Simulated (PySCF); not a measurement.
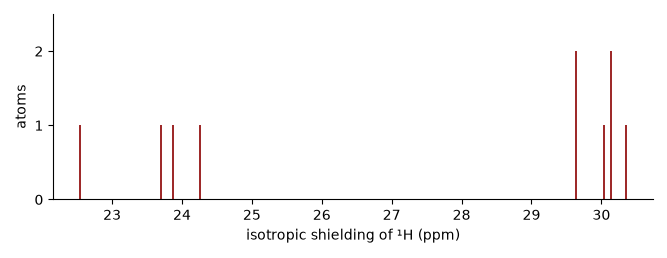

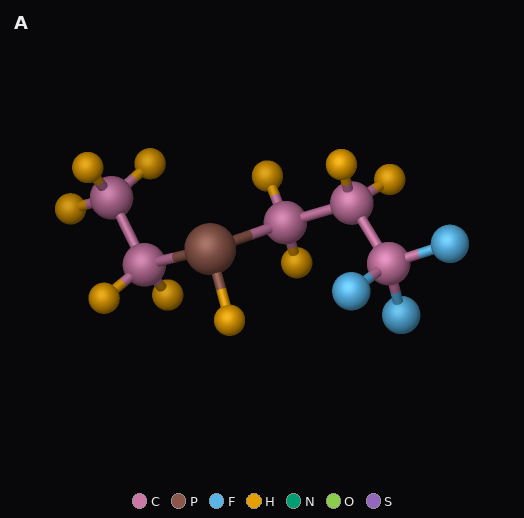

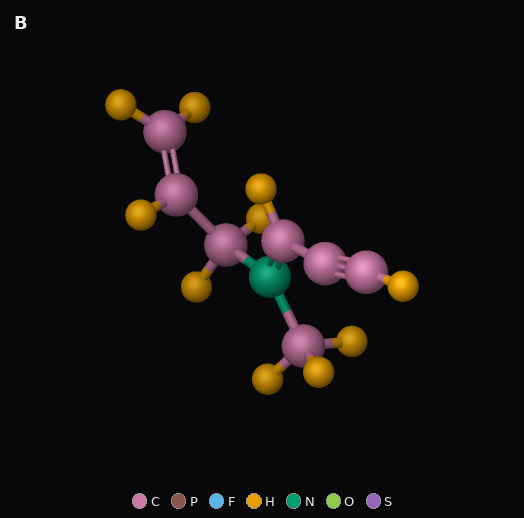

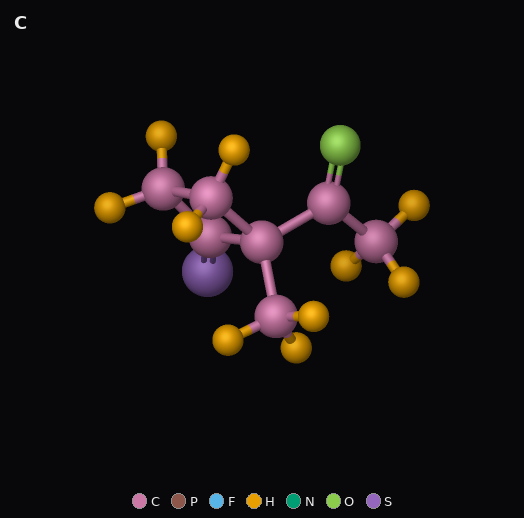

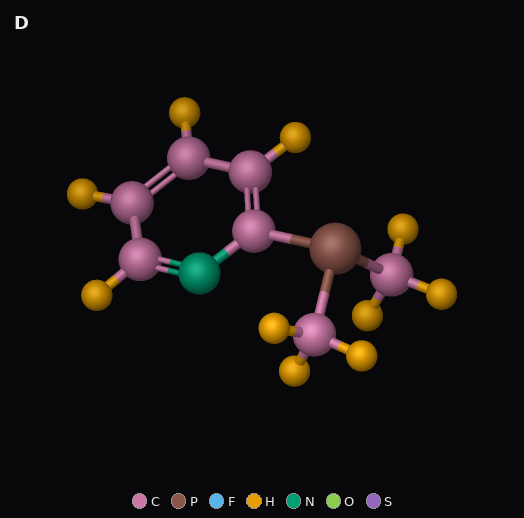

The sticks are computed shieldings of one of the molecules, for one fixed geometry (PBE0-D3(BJ)/def2-SVP) with near-equal lines merged to their mean. Low shielding means a high chemical shift. Method: GIAO PBE0/pcSseg-1 NMR shielding, non-relativistic, gas phase (PySCF 2.14.0).

> Match the spectrum to a structure.

D, `CP(C)c1ccccn1`. Its 10 H atoms give lines at 22.55, 23.69, 23.87, 24.25, 29.64 (2 atoms), 30.04, 30.14 (2 atoms), 30.34 ppm.

Time and hardware: 4 timed runs behind this (PBE0/pcSseg-1 NMR shielding; inputs of 18 to 19 atoms) needed 12 to 61 s of wall time each, on one thread of various AMD EPYC, Arm Neoverse and Intel Xeon processors. The hosts were shared, so the times are rough.
